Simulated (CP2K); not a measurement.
**UB3LYP/6-31G(d) (spherical functions) run of CH3BCl (SMILES C[B]Cl)**

What is the vertical doublet–quartet gap of CH3BCl at UB3LYP/6-31G* (spherical functions)? 

The calculation is run with CP2K 2026.2.

3 further runs of the same task are left out: 1 that didn't finish, 2 set aside as unsound or not needed.

### 1 The system as given

CH3BCl has 6 atoms, charge 0, and is taken as a doublet. SMILES: `C[B]Cl`. The coordinates come from a PBE0-D4/def2-TZVP relaxation.

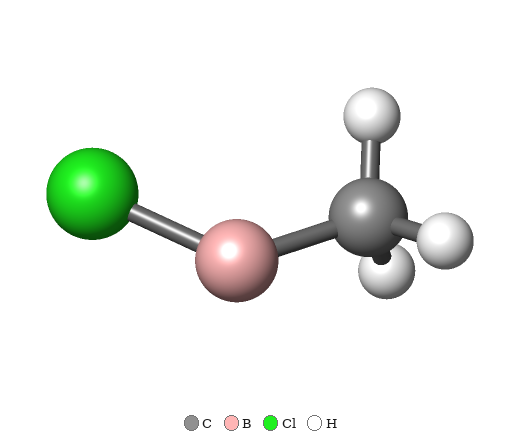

The structure, seen from a chosen angle (carbon grey, boron pink, chlorine green, hydrogen white).

### 2 A single-point energy at UB3LYP/6-31G(d) (spherical functions)

Input file gas.inp:

```
&GLOBAL
   PROJECT gas
   RUN_TYPE ENERGY
   PRINT_LEVEL MEDIUM
&END GLOBAL

&FORCE_EVAL
   METHOD QS
   &DFT
      BASIS_SET_FILE_NAME ./6_31gs.basis
      POTENTIAL_FILE_NAME POTENTIAL
      MULTIPLICITY 2
      UKS T
      &QS
         METHOD GAPW
         EPS_DEFAULT 1.0E-10
      &END QS
      # real-space grids
      &MGRID
         CUTOFF 280
         REL_CUTOFF 50
         NGRIDS 4
      &END MGRID
      &POISSON
         PERIODIC NONE
         POISSON_SOLVER MULTIPOLE
      &END POISSON
      # self-consistent field
      &SCF
         SCF_GUESS ATOMIC
         EPS_SCF 1.0E-07
         MAX_SCF 60
         ADDED_MOS 3
         &DIAGONALIZATION
            ALGORITHM STANDARD
         &END DIAGONALIZATION
         &MIXING
            METHOD DIRECT_P_MIXING
            ALPHA 0.4
         &END MIXING
      &END SCF
      # functional
      &XC
         &XC_FUNCTIONAL
            &HYB_GGA_XC_B3LYP
            &END HYB_GGA_XC_B3LYP
         &END XC_FUNCTIONAL
         &HF
            FRACTION 0.2
            &SCREENING
               EPS_SCHWARZ 1.0E-10
            &END SCREENING
            &MEMORY
               MAX_MEMORY 1050
            &END MEMORY
         &END HF
      &END XC
      # extra output
      &PRINT
         &MOMENTS
            PERIODIC F
            REFERENCE COM
            MAX_MOMENT 1
         &END MOMENTS
         &MO ON
            ENERGIES T
            OCCUPATION_NUMBERS T
            NDIGITS 6
            &EACH
               QS_SCF 0
            &END EACH
            ADD_LAST NUMERIC
         &END MO
         &LOWDIN ON
         &END LOWDIN
         &HIRSHFELD OFF
         &END HIRSHFELD
         &MO_MOLDEN ON
            NDIGITS 8
         &END MO_MOLDEN
      &END PRINT
   &END DFT
   # atoms, cell and kinds
   &SUBSYS
      &CELL
         ABC 9.5 9.4 9.6
         PERIODIC NONE
      &END CELL
      &COORD
         C     -0.289900     0.325200    -0.312400
         B      0.195300    -1.059500     0.167700
         Cl     1.467800    -1.355700     1.297800
         H     -1.073500     0.641700     0.390700
         H      0.494200     1.088800    -0.289700
         H     -0.752000     0.295400    -1.300400
      &END COORD
      &TOPOLOGY
         &CENTER_COORDINATES
         &END CENTER_COORDINATES
      &END TOPOLOGY
      &KIND C
         BASIS_SET 6-31Gs
         POTENTIAL ALL
         LEBEDEV_GRID 194
         RADIAL_GRID 100
      &END KIND
      &KIND B
         BASIS_SET 6-31Gs
         POTENTIAL ALL
         LEBEDEV_GRID 194
         RADIAL_GRID 100
      &END KIND
      &KIND Cl
         BASIS_SET 6-31Gs
         POTENTIAL ALL
         LEBEDEV_GRID 194
         RADIAL_GRID 100
      &END KIND
      &KIND H
         BASIS_SET 6-31Gs
         POTENTIAL ALL
         LEBEDEV_GRID 194
         RADIAL_GRID 100
      &END KIND
   &END SUBSYS
&END FORCE_EVAL
```

Started as:

```
$ OMP_NUM_THREADS=1 cp2k.psmp -i gas.inp > gas.out 2>&1
```

Log:

```text
CP2K| version string:                                       CP2K version 2026.2
[...]
 GLOBAL| Method name                                                        CP2K
[...]
 GLOBAL| Run type                                                         ENERGY
[...]
 DFT| Spin unrestricted (spin-polarized) Kohn-Sham calculation               UKS
 DFT| Multiplicity                                                             2
[...]
 DFT| Charge                                                                   0
[...]
 FUNCTIONAL| HYB_GGA_XC_B3LYP:
[...]
 QS| Method:                                                                GAPW
[...]
 QS| Density cutoff [a.u.]:                                                140.0
[...]
 QS| Relative density cutoff [a.u.]:                                        25.0
[...]
                             - Atoms:                                          6
[...]
                             - Spherical basis functions:                     52
[...]
 Number of electrons:                                                         16
[...]
     1 P_Mix/Diag. 0.40E+00    5.8     0.37793363      -525.3006565466 -5.25E+02
[...]
    18 DIIS/Diag.  0.81E-07    3.2     0.00000005      -524.9243349955 -6.82E-13
  *** SCF run converged in    18 steps ***
[...]
  Overlap energy of the core charge distribution:               0.00000515379784
  Self energy of the core charge distribution:               -248.43893270117553
  Core Hamiltonian energy:                                   -277.83773713990695
  Hartree energy:                                              67.44767477076847
  Exchange-correlation energy:                                 -6.29174600996143
  Hartree-Fock Exchange energy:                                -7.54312975862395
[...]
  Ideal and single determinant S**2 :                    0.750000       0.751481
[...]
                     Mulliken Population Analysis
 #  Atom  Element  Kind  Atomic population (alpha,beta) Net charge  Spin moment
       1     C        1         3.293871     3.293265    -0.587136     0.000606
       2     B        2         2.877956     1.959386     0.162658     0.918570
       3     Cl       3         8.575533     8.531208    -0.106740     0.044325
       4     H        4         0.410904     0.409567     0.179529     0.001337
       5     H        4         0.429534     0.397143     0.173323     0.032390
       6     H        4         0.412203     0.409431     0.178366     0.002772
 # Total charge and spin       16.000000    15.000000     0.000000     1.000000
[...]
  Dipole moment [Debye]
    X= -0.6614169E+00 Y=  0.1260243E+01 Z= -0.5198042E+00  Total=      1.5152164
 ENERGY| Total FORCE_EVAL ( QS ) energy [hartree]           -524.924334995487698
[...]
```

Wall time 65 s (1 thread of Intel Xeon at 2.70GHz, shared host); peak memory 0.66 GiB.

### 3 The quartet at the same level

Input file mol.inp:

```
&GLOBAL
   PROJECT_NAME mol
   RUN_TYPE ENERGY
   PRINT_LEVEL MEDIUM
&END GLOBAL

&FORCE_EVAL
   METHOD QS
   &DFT
      BASIS_SET_FILE_NAME ./6_31gs.basis
      POTENTIAL_FILE_NAME POTENTIAL
      CHARGE 0
      MULTIPLICITY 4
      UKS T
      &QS
         METHOD GAPW
         EPS_DEFAULT 1.0E-10
      &END QS
      &MGRID
         CUTOFF 280
         REL_CUTOFF 50
         NGRIDS 4
      &END MGRID
      &POISSON
         PERIODIC NONE
         POISSON_SOLVER MULTIPOLE
      &END POISSON
      &SCF
         SCF_GUESS ATOMIC
         EPS_SCF 1.0E-06
         MAX_SCF 60
         ADDED_MOS 3
         &DIAGONALIZATION
            ALGORITHM STANDARD
         &END DIAGONALIZATION
         &MIXING
            METHOD DIRECT_P_MIXING
            ALPHA 0.4
         &END MIXING
      &END SCF
      &XC
         &XC_FUNCTIONAL
            &HYB_GGA_XC_B3LYP
            &END HYB_GGA_XC_B3LYP
         &END XC_FUNCTIONAL
         &HF
            FRACTION 0.2
            &SCREENING
               EPS_SCHWARZ 1.0E-10
               SCREEN_ON_INITIAL_P F
            &END SCREENING
            &INTERACTION_POTENTIAL
               POTENTIAL_TYPE COULOMB
            &END INTERACTION_POTENTIAL
            &MEMORY
               MAX_MEMORY 1050
            &END MEMORY
         &END HF
      &END XC
      &PRINT
         &MOMENTS
            PERIODIC F
            REFERENCE COM
            MAX_MOMENT 1
         &END MOMENTS
         &MO ON
            ENERGIES T
            OCCUPATION_NUMBERS T
            NDIGITS 6
            &EACH
               QS_SCF 0
            &END EACH
            ADD_LAST NUMERIC
         &END MO
         &LOWDIN ON
         &END LOWDIN
         &HIRSHFELD OFF
         &END HIRSHFELD
         &MO_MOLDEN ON
            NDIGITS 8
         &END MO_MOLDEN
      &END PRINT
   &END DFT
   &SUBSYS
      &CELL
         ABC [angstrom] 9.5 9.4 9.6
         PERIODIC NONE
      &END CELL
      &COORD
         UNIT bohr
         C     -0.5478316     0.6145389    -0.5903504
         B      0.3690635    -2.0021648     0.3169071
         Cl     2.7737400    -2.5619017     2.4524866
         H     -2.0286210     1.2126373     0.7383160
         H      0.9339027     2.0575338    -0.5474537
         H     -1.4210740     0.5582251    -2.4573999
      &END COORD
      &TOPOLOGY
         &CENTER_COORDINATES
         &END CENTER_COORDINATES
      &END TOPOLOGY
      &KIND C
         BASIS_SET 6-31Gs
         POTENTIAL ALL
         LEBEDEV_GRID 194
         RADIAL_GRID 100
      &END KIND
      &KIND B
         BASIS_SET 6-31Gs
         POTENTIAL ALL
         LEBEDEV_GRID 194
         RADIAL_GRID 100
      &END KIND
      &KIND Cl
         BASIS_SET 6-31Gs
         POTENTIAL ALL
         LEBEDEV_GRID 194
         RADIAL_GRID 100
      &END KIND
      &KIND H
         BASIS_SET 6-31Gs
         POTENTIAL ALL
         LEBEDEV_GRID 194
         RADIAL_GRID 100
      &END KIND
   &END SUBSYS
&END FORCE_EVAL
```

Started as:

```
$ OMP_NUM_THREADS=1 cp2k.psmp mol.inp > mol.out
```

Log:

```text
CP2K| version string:                                       CP2K version 2026.2
[...]
 GLOBAL| Method name                                                        CP2K
[...]
 GLOBAL| Run type                                                         ENERGY
[...]
 DFT| Spin unrestricted (spin-polarized) Kohn-Sham calculation               UKS
 DFT| Multiplicity                                                             4
[...]
 DFT| Charge                                                                   0
[...]
 FUNCTIONAL| HYB_GGA_XC_B3LYP:
[...]
 QS| Method:                                                                GAPW
[...]
 QS| Density cutoff [a.u.]:                                                140.0
[...]
 QS| Relative density cutoff [a.u.]:                                        25.0
[...]
                             - Atoms:                                          6
[...]
                             - Spherical basis functions:                     52
[...]
 Number of electrons:                                                         17
[...]
     1 P_Mix/Diag. 0.40E+00    5.9     0.40018452      -525.4080843148 -5.25E+02
[...]
    22 DIIS/Diag.  0.89E-07    3.4     0.00000022      -524.6952526612 -2.27E-12
  *** SCF run converged in    22 steps ***
[...]
  Overlap energy of the core charge distribution:               0.00000515379814
  Self energy of the core charge distribution:               -248.43893270117553
  Core Hamiltonian energy:                                   -277.67046912079996
  Hartree energy:                                              67.46077147009508
  Exchange-correlation energy:                                 -6.27798936339330
  Hartree-Fock Exchange energy:                                -7.53704748918744
[...]
  Ideal and single determinant S**2 :                    3.750000       3.753554
[...]
                     Mulliken Population Analysis
 #  Atom  Element  Kind  Atomic population (alpha,beta) Net charge  Spin moment
       1     C        1         3.368514     3.125213    -0.493727     0.243300
       2     B        2         3.617196     1.602286    -0.219482     2.014910
       3     Cl       3         8.728391     8.126148     0.145462     0.602243
       4     H        4         0.438459     0.375075     0.186465     0.063384
       5     H        4         0.432349     0.400163     0.167488     0.032186
       6     H        4         0.415092     0.371114     0.213794     0.043977
 # Total charge and spin       17.000000    14.000000     0.000000     3.000000
[...]
  Dipole moment [Debye]
    X=  0.3198339E+00 Y=  0.1719032E+01 Z=  0.3456735E+00  Total=      1.7823729
 ENERGY| Total FORCE_EVAL ( QS ) energy [hartree]           -524.695252661201721
[...]
```

Wall time 83 s (1 thread of Intel Xeon at 2.70GHz, shared host); peak memory 0.66 GiB.

### 4 What came out

At UB3LYP/6-31G* (spherical functions):

| quantity | value |
| --- | --- |
| doublet: total energy | -524.92433 Eh |
| doublet: dipole moment | 1.52 D |
| doublet: HOMO energy (highest over α and β) | -5.15 eV |
| doublet: LUMO energy (lowest over α and β) | -1.23 eV |
| doublet: ⟨S²⟩ | 0.751 |
| quartet: total energy | -524.69525 Eh |
| quartet: dipole moment | 1.78 D |
| quartet: HOMO energy (highest over α and β) | -2.93 eV |
| quartet: ⟨S²⟩ | 3.754 |
| vertical energy of the quartet above the doublet | 6.234 eV |

In words: At this shape the quartet lies 6.23 eV (144 kcal/mol) above the doublet.
